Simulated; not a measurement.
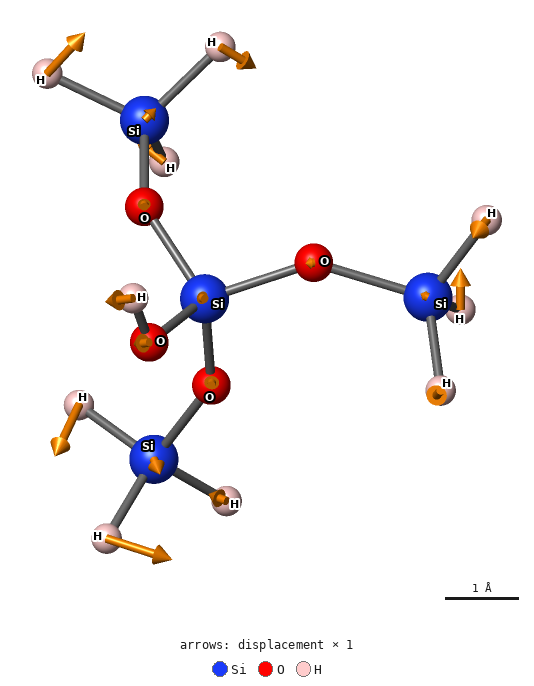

This is a relaxation of Si4H10O4. The starting structure is drawn; orange arrows show the displacements, at their true length. The two geometries are superimposed by the best rigid fit.

A ball-and-stick model, seen from a free direction.

It is one of the separated products of a reaction.

Computed with an electronic-structure code, RKS PBE0-D4/def2-TZVP. (force threshold 0.005 eV/Å; at most 200 steps)

Describe the change and its energy.

Answer. The atom that moves furthest after the best rigid fit is an H atom (1.06 Å). Largest moves by element: H 1.06 Å, O 0.34 Å, Si 0.28 Å. Bond angles that change, for instance: Si–O–Si 147.8° → 142.8°. Among other motions, groups turn about O–Si by about 40°, O–Si by about 30°. The energy falls by 0.50 kJ/mol in 43 geometry steps. Largest force component: 0.084 eV/Å at the start, 0.0034 eV/Å at the end. The forces were under the threshold at step 6 (counted from 0), but the run went on from there.

The PBE0-D4/def2-TZVP relaxation behind this (18 atoms in its input) took 51 s of wall time on one NVIDIA H100 GPU, with 4 threads of AMD EPYC 7R13. The host and GPU were shared, and the program was a development build.
